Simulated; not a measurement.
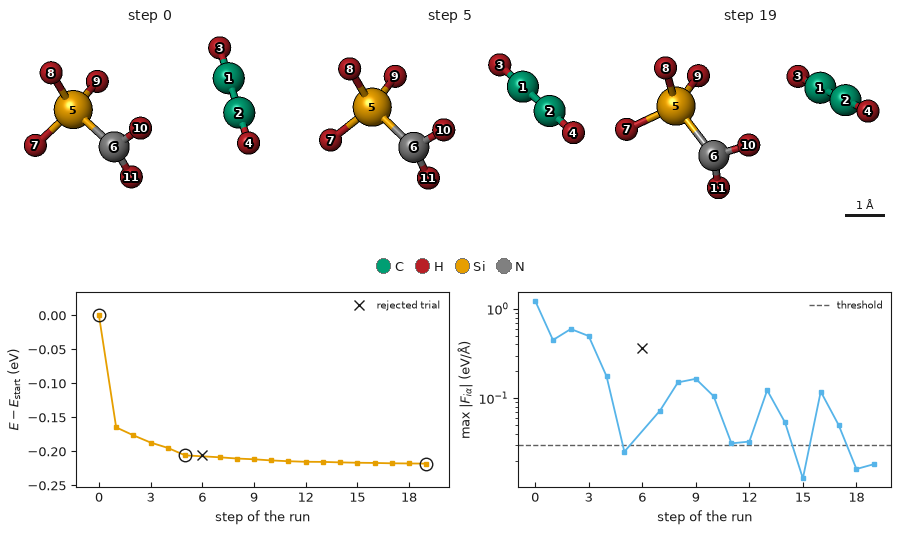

Frames of a relaxation of C2H7NSi (coarse preliminary run), marked on the history of the run. A ball-and-stick model, seen at a tilt.

Method: RKS PBE-D4/def2-SVP.

Input file:
```yaml
crystal:
  periodic: [false, false, false]
  atoms:
    - {symbol: C, position_ang: [-0.308900, 0.513200, -2.336100]}
    - {symbol: C, position_ang: [0.264900, -0.527900, -2.461300]}
    - {symbol: H, position_ang: [-0.810600, 1.429800, -2.231800]}
    - {symbol: H, position_ang: [0.766900, -1.444900, -2.572800]}
    - {symbol: Si, position_ang: [-0.213100, 0.484800, 1.792700]}
    - {symbol: N, position_ang: [0.494700, -0.806700, 0.896200]}
    - {symbol: H, position_ang: [-0.819300, -0.146200, 2.962600]}
    - {symbol: H, position_ang: [0.902100, 1.365900, 2.129600]}
    - {symbol: H, position_ang: [-1.243200, 1.261000, 1.083500]}
    - {symbol: H, position_ang: [1.069500, -0.555400, 0.106200]}
    - {symbol: H, position_ang: [-0.103100, -1.573600, 0.631300]}
basis:
  gaussian: {orbitals: def2-SVP}
hamiltonian: {xc: pbe, dispersion: d4}
relax: {f_tol: 0.03, max_steps: 250}
```

Run as
```bash
dft run in.yaml --threads 4 --pin off --events-out ev --progress --plain --max-ram 9574MiB
```

Q: What happens along the run?

A: H4 moves most after the best rigid fit: 1.11 Å. By element the largest moves are H 1.11 Å, C 0.48 Å, N 0.35 Å, Si 0.12 Å. Near-neighbour distances that change, for instance: Si5–H9 1.472 → 1.521 Å, Si5–H7 1.461 → 1.505 Å, C1–H3 1.050 → 1.083 Å, C1–C2 1.195 → 1.221 Å. Among the angles between lasting bonds that change: N6–Si5–H8 105.0° → 108.6°, H7–Si5–H8 113.1° → 110.3°, H8–Si5–H9 109.1° → 106.4°. After 18 accepted moves (19 points after the start) the energy has fallen by 0.218 eV. Largest force component: 1.2 eV/Å at the start, 0.018 eV/Å at the end. The line search rejected the trial step at point 6 of the run, counted from 0. The forces were under the threshold at step 5 (counted from 0), but the run went on from there. From step 0 to 5: H4 moves most (0.72 Å), energy −0.206 eV. From step 5 to 19: H4 moves most (0.64 Å), energy −0.012 eV.

```json
{"step": "0", "E − E(0), eV": "0.0000", "largest force component, eV/Å": "1.2358", "note": ""}
{"step": "1", "E − E(0), eV": "-0.1645", "largest force component, eV/Å": "0.4478", "note": ""}
{"step": "2", "E − E(0), eV": "-0.1762", "largest force component, eV/Å": "0.5951", "note": ""}
{"step": "3", "E − E(0), eV": "-0.1869", "largest force component, eV/Å": "0.4967", "note": ""}
{"step": "4", "E − E(0), eV": "-0.1947", "largest force component, eV/Å": "0.1764", "note": ""}
{"step": "5", "E − E(0), eV": "-0.2056", "largest force component, eV/Å": "0.0252", "note": ""}
{"step": "6", "E − E(0), eV": "-0.2044", "largest force component, eV/Å": "0.3604", "note": "rejected"}
{"step": "7", "E − E(0), eV": "-0.2085", "largest force component, eV/Å": "0.0728", "note": ""}
{"step": "8", "E − E(0), eV": "-0.2103", "largest force component, eV/Å": "0.1503", "note": ""}
{"step": "9", "E − E(0), eV": "-0.2115", "largest force component, eV/Å": "0.1648", "note": ""}
{"step": "10", "E − E(0), eV": "-0.2131", "largest force component, eV/Å": "0.1053", "note": ""}
{"step": "11", "E − E(0), eV": "-0.2143", "largest force component, eV/Å": "0.0312", "note": ""}
{"step": "12", "E − E(0), eV": "-0.2151", "largest force component, eV/Å": "0.0327", "note": ""}
{"step": "13", "E − E(0), eV": "-0.2153", "largest force component, eV/Å": "0.1228", "note": ""}
{"step": "14", "E − E(0), eV": "-0.2160", "largest force component, eV/Å": "0.0535", "note": ""}
{"step": "15", "E − E(0), eV": "-0.2166", "largest force component, eV/Å": "0.0126", "note": ""}
{"step": "16", "E − E(0), eV": "-0.2168", "largest force component, eV/Å": "0.1186", "note": ""}
{"step": "17", "E − E(0), eV": "-0.2174", "largest force component, eV/Å": "0.0502", "note": ""}
{"step": "18", "E − E(0), eV": "-0.2176", "largest force component, eV/Å": "0.0161", "note": ""}
{"step": "19", "E − E(0), eV": "-0.2178", "largest force component, eV/Å": "0.0183", "note": ""}
```

Limits of the set-up: the start holds two separate molecules, 2.7 Å apart at their closest, whose relative position is a soft coordinate.

Time and hardware: the run behind this (11 atoms in its input) needed 14 s of wall time on 4 threads of Arm Neoverse V2. The host was shared, and the program was a development build.
